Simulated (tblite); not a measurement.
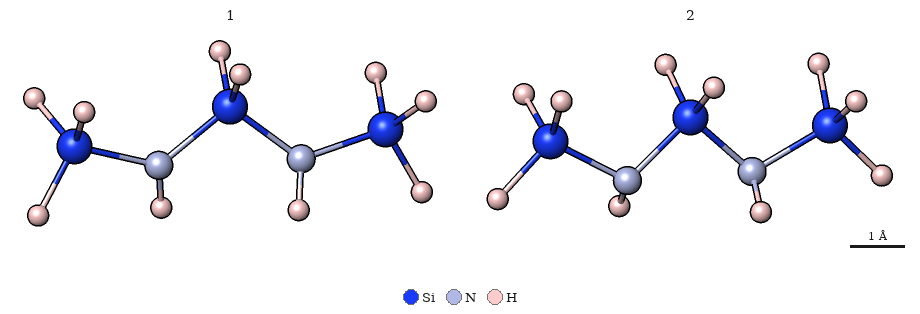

Two geometries of Si3N2H10, drawn at one scale. One is the start of a relaxation, the other its converged end. The picture is a ball-and-stick view, seen at a tilt.

All numbers below come from tblite 0.8.0, GFN2-xTB geometry optimisation, gas phase. 

Q: Which one is relaxed?

A: Structure 1 is the relaxed one. Over 75 geometry steps the energy falls by 0.778 eV. The largest moves after the best rigid fit, 0.60 Å, are those of H atoms. By element the largest moves are H 0.60 Å, N 0.35 Å, Si 0.31 Å. Among the contacts that change: Si–Si 2.753 → 3.093 Å, N–Si 1.674 → 1.730 Å, H–Si 1.489 → 1.460 Å, N–Si 1.702 → 1.728 Å. Among the angles between lasting bonds that change: Si–N–Si 109.3° → 126.9°, Si–N–Si 109.6° → 126.8°, N–Si–N 96.8° → 104.9°. The run took 0.81 s on 1 thread of Arm Neoverse N1 (shared host).
